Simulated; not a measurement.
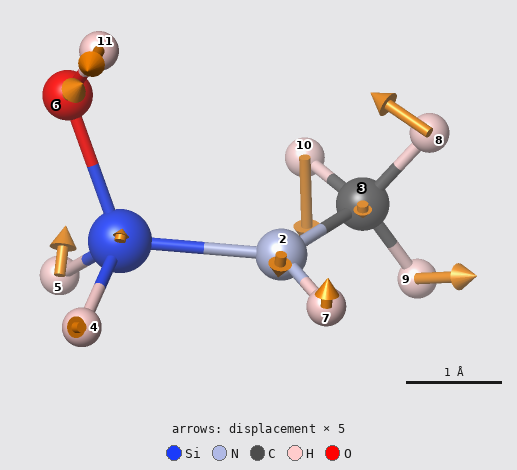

A relaxation of CH7NOSi. The starting structure is drawn; orange arrows show the displacements, 5 times their true length. The two geometries are superimposed by the best rigid fit.

The picture is a ball-and-stick view, seen at a tilt.



Theory: RKS PBE0-D4/def2-TZVP. Set-up: force threshold 0.005 eV/Å; at most 200 steps.

### Describe the change and its energy.

The atom that moves furthest after the best rigid fit is an H atom (0.22 Å). Largest moves by element: H 0.22 Å, O 0.08 Å, N 0.06 Å, C 0.04 Å, Si 0.03 Å. Over 10 geometry steps the energy falls by 0.23 kJ/mol. Largest force component: 0.073 eV/Å at the start, 0.0039 eV/Å at the end. Cost: 24 s on 4 threads of Arm Neoverse V1 (shared host).
